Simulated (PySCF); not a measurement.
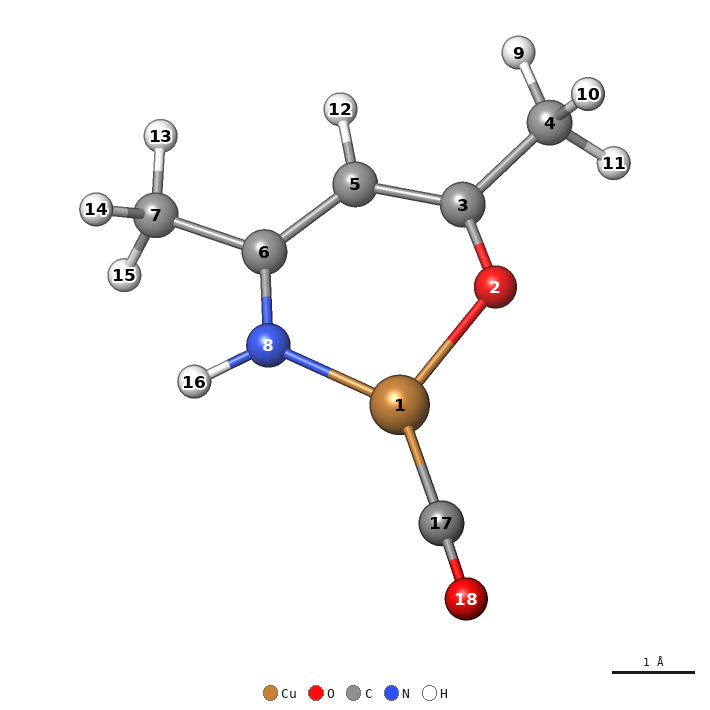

Numbered structure. Charge 0, singlet. The geometry was computed by an optimisation with PBE0-D3(BJ)/def2-SVP. No frequency run is at hand to confirm it as a minimum.

Which atoms are bonded, and how long are the bonds? Leave out bonds to hydrogen.

```tsv
bond	length (Å)
Cu1–O2	1.951
Cu1–N8	1.920
Cu1–C17	1.797
O2–C3	1.266
C3–C4	1.507
C3–C5	1.405
C5–C6	1.412
C6–C7	1.508
C6–N8	1.318
C17–O18	1.137
```

The PBE0-D3(BJ)/def2-SVP geometry optimisation behind this took 5.8 min of wall time on 2 threads of Intel Xeon Platinum 8175M. Shared host.
